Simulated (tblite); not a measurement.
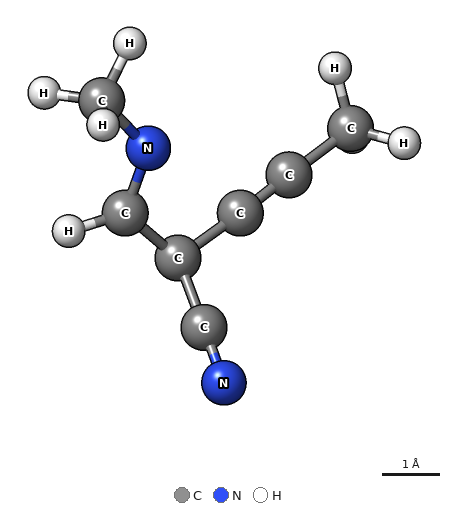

C$_{7}$H$_{7}$N$_{2}$ (multiplicity 2), before the relaxation. Style: ball-and-stick. Shown from a free direction.

Computed with GFN2-xTB geometry optimisation, gas phase in tblite 0.8.0.

```xyz
16

C     2.9880    1.1678    0.8738
C     1.9692    0.3749    0.1315
C     1.1673   -0.2781   -0.4659
C     0.1588   -1.0282   -1.2267
C     0.3403   -2.4626   -1.1242
N     0.4945   -3.5902   -1.0698
C    -1.2292   -0.5674   -0.9803
N    -1.4541    0.1382    0.0823
C    -2.7576    0.6300    0.4088
H     3.4077    0.5372    1.6749
H     3.7558    1.5476    0.1744
H     2.4306    2.0352    1.3112
H    -2.0683   -0.7878   -1.6273
H    -3.2616    1.1250   -0.4368
H    -2.6204    1.3992    1.2229
H    -3.3285   -0.2319    0.8422
```

Question: Predict the outcome.

Answer: H16 moves most after the best rigid fit: 1.16 Å. By element the largest moves are H 1.16 Å, N 0.70 Å, C 0.66 Å. Some distances before and after: C3–C4 1.469 → 1.388 Å, C4–C7 1.483 → 1.423 Å, C4–C5 1.449 → 1.397 Å, C1–C2 1.489 → 1.437 Å. Bond angles that change, for instance: C3–C4–C7 113.4° → 122.9°, C4–C7–H13 124.3° → 116.0°, N8–C9–H16 106.7° → 114.0°. Groups turn about N8–C9 by about 75°. After 132 geometry steps the energy has fallen by 24.5 kcal/mol. Cost: 0.87 s on 1 thread of Arm Neoverse V1, on a shared host.

Step by step:

```
step  E − E(0), kcal/mol
   0                0.00
   1                0.83
   2               -9.02
   3              -10.66
   4              -12.59
   5              -13.48
   6              -13.84
   7              -14.28
   8              -14.77
   9              -15.11
  10              -15.38
  16              -17.88
  23              -20.48
  29              -22.33
  36              -22.52
  42              -22.61
  49              -22.73
  55              -22.82
  61              -22.89
  68              -23.12
  74              -23.44
  81              -23.69
  87              -23.89
  93              -24.21
 100              -24.33
 106              -24.42
 113              -24.43
 119              -24.44
 126              -24.45
 132              -24.45
```

The structure at the end:

```xyz
16

C     3.1642    1.1586    0.7572
C     2.0697    0.3559    0.2849
C     1.1374   -0.3098   -0.1105
C     0.0948   -1.0982   -0.5781
C     0.4150   -2.3132   -1.1886
N     0.6655   -3.3176   -1.6937
C    -1.2719   -0.7213   -0.4600
N    -1.6143    0.3770    0.0953
C    -2.9870    0.7167    0.1983
H     3.7287    0.6089    1.5116
H     3.8347    1.3921   -0.0709
H     2.7924    2.0858    1.1918
H    -2.0050   -1.4310   -0.8733
H    -3.1376    1.6853   -0.2837
H    -3.2279    0.8453    1.2562
H    -3.6664   -0.0254   -0.2454
```

The end point in the same view:

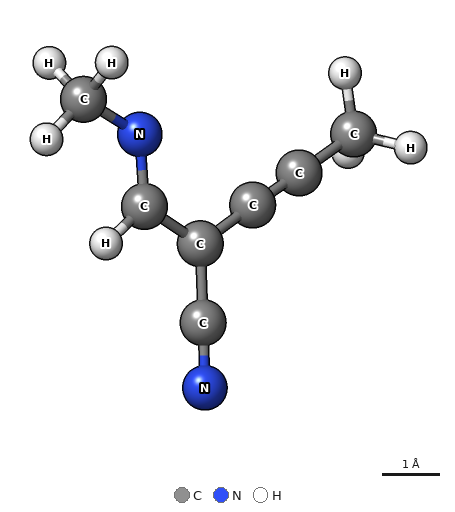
